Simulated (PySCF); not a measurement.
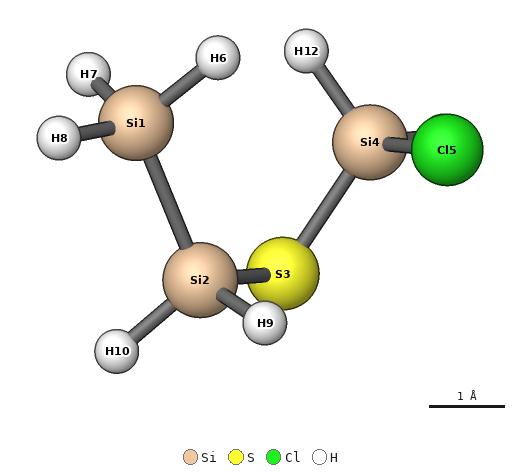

Fig. 1: The input geometry (ball-and-stick view, seen at a tilt; atoms are numbered from 1 in the order of the input). Bond lengths as drawn: Cl–Si 2.07 Å, H–Si 1.49 to 1.50 Å, Si–Si 2.35 Å and S–Si 2.13 to 2.17 Å.

## Core-level calculation of Si₃H₇SCl

- system: Si₃H₇SCl
- method: delta-SCF UKS SCAN, def2-TZVP on the ionised atom, pcseg-1 elsewhere, spin-free X2C (PySCF 2.14.0)

Figures and captions count atoms from 1; the log counts them from 0 in places.

Output:
```
ground state, core basis on atom 0 (Si), 144 functions
  cycle   1  E = -1735.04781593  |g| = 3.30e-01
  cycle   2  E = -1735.01288953  |g| = 4.59e-01
  cycle   3  E = -1735.08236104  |g| = 5.62e-02
  cycle   4  E = -1735.08336705  |g| = 2.44e-02
  cycle   5  E = -1735.08358079  |g| = 5.37e-03
  cycle   6  E = -1735.08358878  |g| = 1.61e-03
  cycle   7  E = -1735.08359180  |g| = 4.78e-04
  E(ground) = -1735.15469617 Eh
hole in Si 1s of atom 0
  cycle   1  E = -1666.12827692  |g| = 2.95e+00
  cycle   2  E = -1664.54772006  |g| = 2.13e+00
  cycle   3  E = -1662.64534952  |g| = 1.78e+00
[... 108 cycles left out ...]
  cycle   9  E = -1630.95796880  |g| = 4.82e-04
  E(ion) = -1631.06531453 Eh   <S^2> = 0.7519   hole on atom = 1.000   binding energy = 2832.778 eV
hole in Cl 2p of atom 4
  cycle   1  E = -1726.98922020  |g| = 1.62e+00
  cycle   2  E = -1726.31348616  |g| = 1.48e+00
  cycle   3  E = -1727.19098116  |g| = 5.69e-01
  cycle   4  E = -1727.41737710  |g| = 2.14e-01
  cycle   5  E = -1727.44550530  |g| = 7.41e-02
  cycle   6  E = -1727.44899150  |g| = 1.35e-02
  cycle   7  E = -1727.44910522  |g| = 5.03e-03
  cycle   8  E = -1727.44912530  |g| = 1.23e-03
  cycle   9  E = -1727.44912708  |g| = 3.83e-04
  E(ion) = -1727.55453344 Eh   <S^2> = 0.7515   hole on atom = 1.001   binding energy = 207.173 eV
  2p3/2 = 206.591 eV   2p1/2 = 208.212 eV
```

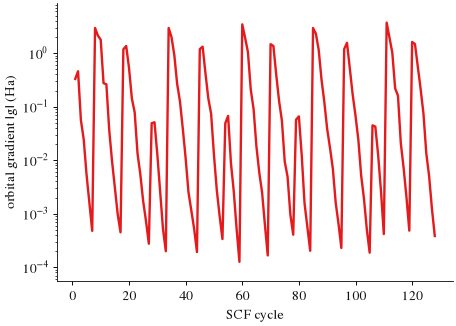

Fig. 2: Convergence of the self-consistent field: orbital gradient |g| against the SCF cycle. All cycles printed in the log are drawn one after another.

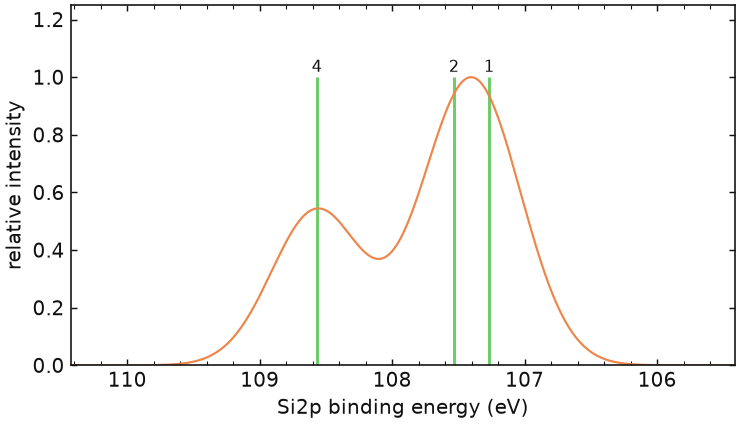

Fig. 3: Si2p binding energies by ΔSCF of the atoms computed, labelled by atom number, with a Gaussian envelope of 0.8 eV full width. They run from 107.27 eV (atom 1) to 108.57 eV (atom 4).

This output came from the following input.

Input:
```
{"job": {"kind": "xps", "basis": "def2-TZVP"}, "charge": 0, "multiplicity": 1}
Si    -1.801905     0.397856     0.093823
Si    -0.406255    -1.489341     0.198252
S      1.470584    -1.182650    -0.848664
Si     1.982186     0.758755    -0.141433
Cl     1.930302     0.850992     1.927796
H     -1.303988     1.461435     1.015694
H     -1.827582     0.917337    -1.306731
H     -3.183323    -0.002696     0.502332
H     -0.148022    -1.888828     1.613202
H     -1.035828    -2.636658    -0.519687
H      3.363265     1.033960    -0.614414
H      1.024972     1.789033    -0.627837
```

The first line tells a small driver script what to run in PySCF; the rest is the geometry in Å.

Launched with:
```bash
OMP_NUM_THREADS=1 python <driver script> task.json out
```

Key numbers:

```csv
quantity,value
outcome,converged
hardware,"1 CPU thread, shared host"
wall time,59 s
peak memory,0.58 GiB
```

Hardware used: one thread of Arm Neoverse V1. The machine was shared with other jobs.
